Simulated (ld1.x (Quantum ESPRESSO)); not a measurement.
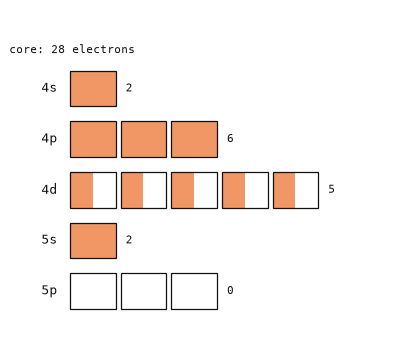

*The valence shells of the reference configuration: a box for each of the 2l + 1 orbitals, shaded by the share of the shell that is filled, with the electron count at the right.*

# Run report: Tc, pseudopotential generation

- system: technetium (Tc, Z = 43), core [Ar] 3d10, reference valence 4s2 4p6 4d5 5s2 5p0, valence charge 15.
- method: PAW potential, PBE, scalar-relativistic, made with ld1.x (Quantum ESPRESSO) 7.5

### Outcome

- outcome: not converged
- hardware: 1 CPU thread, shared host
- wall time: 1.7 s

### Diagnosis

The pseudo-atom did not reach self-consistency.

### Input file
```
 &input
   title='Tc', zed=43., rel=1, dft='PBE', iswitch=3,
   config='[Kr] 4d5 5s2 5p0',
   nld=3, rlderiv=2.45, eminld=-7.0, emaxld=5.0, deld=0.02
 /
 &inputp
   pseudotype=3, lpaw=.true., tm=.true., lloc=-1, rcloc=1.75,
   nlcc=.true., new_core_ps=.true.,
   which_augfun='BESSEL', rmatch_augfun=1.40,
   file_pseudopw='Tc.UPF', file_wfcaegen='ae.wfc', file_wfcncgen='nc.wfc', file_beta='beta', file_chi='chi', file_wfcusgen='us.wfc'
 /
6
4S  1  0   2.00   0.00  1.35  1.65  0.0
5S  2  0   2.00   0.00  1.35  1.65  0.0
4P  2  1   6.00   0.00  1.90  2.20  0.0
5P  3  1   0.00   0.00  1.90  2.20  0.0
4D  3  2   5.00   0.00  1.65  2.25  0.0
4D  3  2   0.00   4.85  1.65  2.25  0.0
 &test
   configts(1)='4s2 4p6 4d5 5s2 5p0'
 /
```

Run as:
```bash
ld1.x < Tc.in > Tc.out
```

### The program's output
```
     Program LD1 v.7.5
     --------------------------- All-electron run ----------------------------

     Tc
     scalar relativistic calculation

     atomic number is 43.00
     dft =PBE   lsd =0 sic =0 latt =0  beta=0.20 tr2=1.0E-14
     Exchange-correlation= PBE
                           (   1   4   3   4   0   0   0)
     mesh =1231 r(mesh) = 100.86670 a.u. xmin = -7.00 dx = 0.01250
     1 Ry =  13.60569312 eV, c = 137.03599908

     n l     nl                  e(Ry)          e(Ha)          e(eV)
     1 0     1S 1( 2.00)     -1533.8247      -766.9124    -20868.7484
     2 0     2S 1( 2.00)      -218.8342      -109.4171     -2977.3903
     2 1     2P 1( 6.00)      -195.8504       -97.9252     -2664.6804
     3 0     3S 1( 2.00)       -38.1192       -19.0596      -518.6378
     3 1     3P 1( 6.00)       -30.5742       -15.2871      -415.9830
     4 0     4S 1( 2.00)        -5.3933        -2.6966       -73.3789
     4 1     4P 1( 6.00)        -3.3326        -1.6663       -45.3425
     3 2     3D 1(10.00)       -18.3662        -9.1831      -249.8853
     4 2     4D 1( 5.00)        -0.4896        -0.2448        -6.6620
     5 0     5S 1( 2.00)        -0.3706        -0.1853        -5.0429
     5 1     5P 1( 0.00)        -0.1029        -0.0514        -1.3994

     final scf error:  3.4E-15 reached in  30 iterations

     Etot =   -8571.189731 Ry,   -4285.594865 Ha, -116616.977176 eV

     Ekin =    8850.475970 Ry,    4425.237985 Ha,  120416.860039 eV
     Encl =  -20656.530526 Ry,  -10328.265263 Ha, -281046.415320 eV
     Eh   =    3491.280887 Ry,    1745.640443 Ha,   47501.296354 eV
     Exc  =    -256.416062 Ry,    -128.208031 Ha,   -3488.718250 eV

     normalization and overlap integrals

     s(1S/1S) =  1.000000  <r> =   0.0343  <r2> =    0.0016  r(max) =   0.0224
     s(2S/2S) =  1.000000  <r> =   0.1496  <r2> =    0.0264  r(max) =   0.1257
     s(2P/2P) =  1.000000  <r> =   0.1304  <r2> =    0.0208  r(max) =   0.1004
     s(3S/3S) =  1.000000  <r> =   0.4154  <r2> =    0.1976  r(max) =   0.3730
     s(3P/3P) =  1.000000  <r> =   0.4163  <r2> =    0.2016  r(max) =   0.3638
     s(4S/4S) =  1.000000  <r> =   1.0575  <r2> =    1.2673  r(max) =   0.9525
     s(4P/4P) =  1.000000  <r> =   1.1723  <r2> =    1.5755  r(max) =   1.0266
     s(3D/3D) =  1.000000  <r> =   0.3990  <r2> =    0.1910  r(max) =   0.3131
     s(4D/4D) =  1.000000  <r> =   1.7230  <r2> =    3.6611  r(max) =   1.2697
     s(5S/5S) =  1.000000  <r> =   3.3005  <r2> =   12.5253  r(max) =   2.7218
     s(5P/5P) =  1.000000  <r> =   4.7768  <r2> =   26.9781  r(max) =   3.6741

     ------------------------ End of All-electron run ------------------------

     --------------------- Generating PAW atomic setup --------------------

      Generating local potential from pseudized AE potential:
      Matching radius rcloc =   1.7500

      Local pseudo, rcloc= 1.757 Estimated cut-off energy=     8.14 Ry

      Computing core charge for nlcc:

       r > 0.69 : true rho core
      Core charge pseudized with two Bessel functions
      Integrated core pseudo-charge :  16.22
      Wfc-us  4S rcutus= 1.630  Estimated cut-off energy=    20.44 Ry
      Wfc-us  5S rcutus= 1.630  Estimated cut-off energy=    40.77 Ry
      Wfc-us  4P rcutus= 2.201  Estimated cut-off energy=    18.12 Ry
      Wfc-us  5P rcutus= 2.201  Estimated cut-off energy=    34.02 Ry
      Wfc-us  4D rcutus= 2.256  Estimated cut-off energy=    22.96 Ry
      Wfc-us  4D rcutus= 2.256  Estimated cut-off energy=    23.40 Ry

     Required augmentation: BESSEL   radius:    1.400000
     Suggested rho cutoff for augmentation:  50.42 Ry

     Estimated PAW energy = -395.479502 Ryd

     The PAW screened D coefficients
     7.05772     2.92111     0.00000     0.00000     0.00000     0.00000
     2.92111     1.07190     0.00000     0.00000     0.00000     0.00000
     0.00000     0.00000    -1.66702     0.82634     0.00000     0.00000
     0.00000     0.00000     0.82634     0.36519     0.00000     0.00000
     0.00000     0.00000     0.00000     0.00000    -0.44554     0.07484
     0.00000     0.00000     0.00000     0.00000     0.07484     0.73751

     The PAW descreened D coefficients (US)
     1.05260     0.06445     0.00000     0.00000     0.00000     0.00000
     0.06445    -0.21785     0.00000     0.00000     0.00000     0.00000
     0.00000     0.00000     4.79869    -1.38003     0.00000     0.00000
     0.00000     0.00000    -1.38003    -2.32459     0.00000     0.00000
     0.00000     0.00000     0.00000     0.00000     3.50069     3.29375
     0.00000     0.00000     0.00000     0.00000     3.29375     1.89121

     ------------------- End of pseudopotential generation -------------------

     --------------------------- All-electron run ----------------------------

     Tc
     scalar relativistic calculation

     atomic number is 43.00
     dft = SLA  PW   PBX  PBC   lsd =0 sic =0 latt =0  beta=0.20 tr2=1.0E-14
     Exchange-correlation=  SLA  PW   PBX  PBC
                           (   1   4   3   4   0   0   0)
     mesh =1231 r(mesh) = 100.86670 a.u. xmin = -7.00 dx = 0.01250
     1 Ry =  13.60569312 eV, c = 137.03599908

     n l     nl                  e(Ry)          e(Ha)          e(eV)
     1 0     1S 1( 2.00)     -1533.8247      -766.9124    -20868.7484
     2 0     2S 1( 2.00)      -218.8342      -109.4171     -2977.3903
     2 1     2P 1( 6.00)      -195.8504       -97.9252     -2664.6804
     3 0     3S 1( 2.00)       -38.1192       -19.0596      -518.6378
     3 1     3P 1( 6.00)       -30.5742       -15.2871      -415.9830
     4 0     4S 1( 2.00)        -5.3933        -2.6966       -73.3789
     4 1     4P 1( 6.00)        -3.3326        -1.6663       -45.3425
     3 2     3D 1(10.00)       -18.3662        -9.1831      -249.8853
     4 2     4D 1( 5.00)        -0.4896        -0.2448        -6.6620
     5 0     5S 1( 2.00)        -0.3706        -0.1853        -5.0429
     5 1     5P 1( 0.00)        -0.1029        -0.0514        -1.3994

     final scf error:  3.4E-15 reached in  30 iterations

     Etot =   -8571.189731 Ry,   -4285.594865 Ha, -116616.977176 eV

     Ekin =    8850.475970 Ry,    4425.237985 Ha,  120416.860039 eV
     Encl =  -20656.530526 Ry,  -10328.265263 Ha, -281046.415320 eV
     Eh   =    3491.280887 Ry,    1745.640443 Ha,   47501.296354 eV
     Exc  =    -256.416062 Ry,    -128.208031 Ha,   -3488.718250 eV

     normalization and overlap integrals

     s(1S/1S) =  1.000000  <r> =   0.0343  <r2> =    0.0016  r(max) =   0.0224
     s(2S/2S) =  1.000000  <r> =   0.1496  <r2> =    0.0264  r(max) =   0.1257
     s(2P/2P) =  1.000000  <r> =   0.1304  <r2> =    0.0208  r(max) =   0.1004
     s(3S/3S) =  1.000000  <r> =   0.4154  <r2> =    0.1976  r(max) =   0.3730
     s(3P/3P) =  1.000000  <r> =   0.4163  <r2> =    0.2016  r(max) =   0.3638
     s(4S/4S) =  1.000000  <r> =   1.0575  <r2> =    1.2673  r(max) =   0.9525
     s(4P/4P) =  1.000000  <r> =   1.1723  <r2> =    1.5755  r(max) =   1.0266
     s(3D/3D) =  1.000000  <r> =   0.3990  <r2> =    0.1910  r(max) =   0.3131
     s(4D/4D) =  1.000000  <r> =   1.7230  <r2> =    3.6611  r(max) =   1.2697
     s(5S/5S) =  1.000000  <r> =   3.3005  <r2> =   12.5253  r(max) =   2.7218
     s(5P/5P) =  1.000000  <r> =   4.7768  <r2> =   26.9781  r(max) =   3.6741

     ------------------------ End of All-electron run ------------------------

     Computing logarithmic derivative in   2.44751
     Message from routine run_pseudo:
     Warning: convergence not achieved
     Computing logarithmic derivative in   2.44751
     Computing the partial wave expansion
     R is outside the sphere for l=    0 j= 0.00
     R is outside the sphere for l=    0 j= 0.00
     R is outside the sphere for l=    1 j= 0.00
     R is outside the sphere for l=    1 j= 0.00
     R is outside the sphere for l=    2 j= 0.00
     R is outside the sphere for l=    2 j= 0.00

     ---------------------- Testing the pseudopotential ----------------------

     Tc
     scalar relativistic calculation

     atomic number is 43.00   valence charge is 15.00
     dft = SLA  PW   PBX  PBC   lsd =0 sic =0 latt =0  beta=0.20 tr2=1.0E-14
     mesh =1231 r(mesh) = 100.86670 xmin = -7.00 dx = 0.01250

     n l     nl             e AE (Ry)        e PS (Ry)    De AE-PS (Ry)
     1 0     4S   1( 2.00)       -5.39325       -5.38870       -0.00456
     2 1     4P   1( 6.00)       -3.33261       -3.32957       -0.00305
     3 2     4D   1( 5.00)       -0.48964       -0.48866       -0.00099
     2 0     5S   1( 2.00)       -0.37064       -0.37076        0.00012
     3 1     5P   1( 0.00)       -0.10285       -0.10269       -0.00016

     eps = 1.5E-07  iter =201

     Etot =   -8571.189731 Ry,   -4285.594865 Ha, -116616.977176 eV
     Etotps =  -395.479579 Ry,    -197.739790 Ha,   -5380.773791 eV

     Ekin =     225.039892 Ry,     112.519946 Ha,    3061.823716 eV
     Encl =    -496.886171 Ry,    -248.443086 Ha,   -6760.480760 eV
     Ehrt =     132.810538 Ry,      66.405269 Ha,    1806.979423 eV
     Ecxc =    -256.443838 Ry,    -128.221919 Ha,   -3489.096170 eV
     (Ecc =     -65.846160 Ry,     -32.923080 Ha,    -895.882640 eV)

     ---------------------- End of pseudopotential test ----------------------
```
